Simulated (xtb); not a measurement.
# Energy and gradient calculation, with input and output: BSiH5O3

- system: BSiH5O3
- method: GFN-FF (xtb 6.7.1)

The geometry comes from this level: GFN2-xTB.

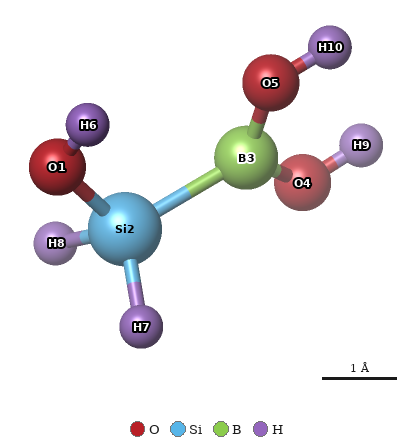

**Figure 1.** The structure as given in the input (ball-and-stick view, seen at a tilt; atoms are numbered from 1 in the order of the input). Bond lengths as drawn: B–O 1.35 to 1.36 Å, B–Si 1.97 Å, H–O 0.95 to 0.96 Å, H–Si 1.47 to 1.48 Å and O–Si 1.64 Å.

## Key numbers

- outcome: converged
- total energy: −1.135395 hartree
- dispersion energy: −0.003577 hartree
- largest force: 1.128 eV/Å
- dipole moment: 1.34 D
- hardware: 1 thread of Intel Xeon (Sapphire Rapids), 360 GiB of memory available, shared host
- peak memory: 0.068 GiB

## Input file (struc.xyz)
```
10

O      0.90412     0.01320     2.02906
Si     0.98369    -0.63106     0.52244
B     -0.46850     0.07472    -0.60623
O     -0.79807    -0.52089    -1.77660
O     -1.11867     1.18569    -0.16210
H      0.54738     0.88866     2.15469
H      2.33706    -0.35068    -0.00220
H      0.95642    -2.06272     0.83510
H     -1.51266    -0.13280    -2.28965
H     -1.83076     1.53589    -0.70452
```

Command:
```bash
xtb struc.xyz --gff --chrg 0 --grad | tee out.txt
```

## Output
```
* xtb version 6.7.1
   ID    Z sym.   atoms
    1    8 O      1, 4, 5
    2   14 Si     2
    3    5 B      3
    4    1 H      6-10

           -------------------------------------------------
          |                Calculation Setup                |
           -------------------------------------------------

          program call               : xtb struc.xyz --gff --chrg 0 --grad
          coordinate file            : struc.xyz
          omp threads                :                     1

          ==================== Thresholds ====================
          CN  :   150.00000
          rep :   500.00000
          disp:  2500.00000
          HB1 :   250.00000
          HB2 :   450.00000

          Pauling EN used:
          Z : 1  EN :  2.20
          Z : 5  EN :  2.04
          Z : 8  EN :  3.44
          Z :14  EN :  1.90
          electric field strengths (au): 0.000

           -------------------------------------------------
          |           Force Field Initialization            |
           -------------------------------------------------

          distances ...
          ----------------------------------------
          generating topology and atomic info file ...
          pair mat ...
          computing topology distances matrix with Floyd-Warshall algo ...
          making topology EEQ charges ...
          #fragments for EEQ constrain: 1
          ----------------------------------------
          generating topology and atomic info file ...
          pair mat ...
          computing topology distances matrix with Floyd-Warshall algo ...
          making topology EEQ charges ...
          #fragments for EEQ constrain: 1
          rings ...
          # BATM   44
          # H in HB   5

  atom   neighbors  erfCN metchar sp-hybrid imet pi  qest     coordinates
    1  O       2    1.92   0.00         3    0    0  -0.434    1.708539    0.024944    3.834368
    2  Si      4    3.46   0.04         3    0    0   0.245    1.858905   -1.192531    0.987269
    3  B       3    2.77   0.01         2    0    1   0.227   -0.885337    0.141200   -1.145609
    4  O       2    1.92   0.00         3    0    1  -0.426   -1.508134   -0.984339   -3.357287
    5  O       2    1.92   0.00         3    0    1  -0.426   -2.113980    2.240629   -0.306325
    6  H       1    0.98   0.01         0    0    0   0.249    1.034398    1.679324    4.071774
    7  H       1    0.96   0.01         0    0    0   0.029    4.416403   -0.662689   -0.004157
    8  H       1    0.96   0.01         0    0    0   0.029    1.807372   -3.897976    1.578110
    9  H       1    0.97   0.00         0    0    0   0.253   -2.858513   -0.250956   -4.326811
   10  H       1    0.97   0.00         0    0    0   0.253   -3.459635    2.902411   -1.331350

          #atoms :   10
          #bonds :   9
          #angl  :   12
          #tors  :   14
          #nmol  :   1
          #optfrag :   1
           -------------------------------------------------
          |                   G F N - F F                   |
          |          A general generic force-field          |
          |                  Version 1.0.3                  |
           -------------------------------------------------
          Number of HB bonds (bound hydrogen)     108
          Number of HB bonds (unbound hydrogen)   72
          Number of XB bonds                      0

 E+G (total)                   0 d,  0 h,  0 min,  0.000 sec
 distance/D3 list               ...        0 min,  0.000 sec (  0.827%)
 non bonded repulsion           ...        0 min,  0.000 sec ( 15.542%)
 dCN                            ...        0 min,  0.000 sec (  5.014%)
 EEQ energy and q               ...        0 min,  0.000 sec ( 10.663%)
 D3                             ...        0 min,  0.000 sec ( 11.010%)
 EEQ gradient                   ...        0 min,  0.000 sec (  2.254%)
 bonds                          ...        0 min,  0.000 sec (  8.251%)
 bend and torsion               ...        0 min,  0.000 sec ( 11.850%)
 bonded ATM                     ...        0 min,  0.000 sec (  5.922%)
 HB/XB (incl list setup)        ...        0 min,  0.000 sec ( 23.507%)

         :::::::::::::::::::::::::::::::::::::::::::::::::::::
         ::                     SUMMARY                     ::
         :::::::::::::::::::::::::::::::::::::::::::::::::::::
         :: total energy              -1.135394743832 Eh    ::
         :: gradient norm              0.046822420316 Eh/a0 ::
         ::.................................................::
         :: bond energy               -1.029976899708 Eh    ::
         :: angle energy               0.010572932944 Eh    ::
         :: torsion energy             0.000343011712 Eh    ::
         :: repulsion energy           0.082174466969 Eh    ::
         :: electrostat energy        -0.194332697609 Eh    ::
         :: dispersion energy         -0.003576872162 Eh    ::
         :: HB energy                 -0.000001858381 Eh    ::
         :: XB energy                  0.000000000000 Eh    ::
         :: bonded atm energy         -0.000596827597 Eh    ::
         :: external energy            0.000000000000 Eh    ::
         :: add. restraining           0.000000000000 Eh    ::
         :: total charge               0.000000000000 e     ::
         :::::::::::::::::::::::::::::::::::::::::::::::::::::

           -------------------------------------------------
          |                Property Printout                |
           -------------------------------------------------

molecular dipole:
                 x           y           z       tot (Debye)
 q only:       -0.136       0.222      -0.458       1.339

           -------------------------------------------------
          | TOTAL ENERGY               -1.135394743832 Eh   |
          | GRADIENT NORM               0.046822420316 Eh/α |
           -------------------------------------------------
########################################################################
[WARNING] Runtime exception occurred
-1- gfnff_setup: Could not read topology file.
########################################################################

------------------------------------------------------------------------
------------------------------------------------------------------------
 total:
 *  cpu-time:     0 d,  0 h,  0 min,  0.003 sec
 * ratio c/w:     1.000 speedup
 SCF:
 *  cpu-time:     0 d,  0 h,  0 min,  0.000 sec
 * ratio c/w:     0.999 speedup
```

## Standard error
```
normal termination of xtb
```
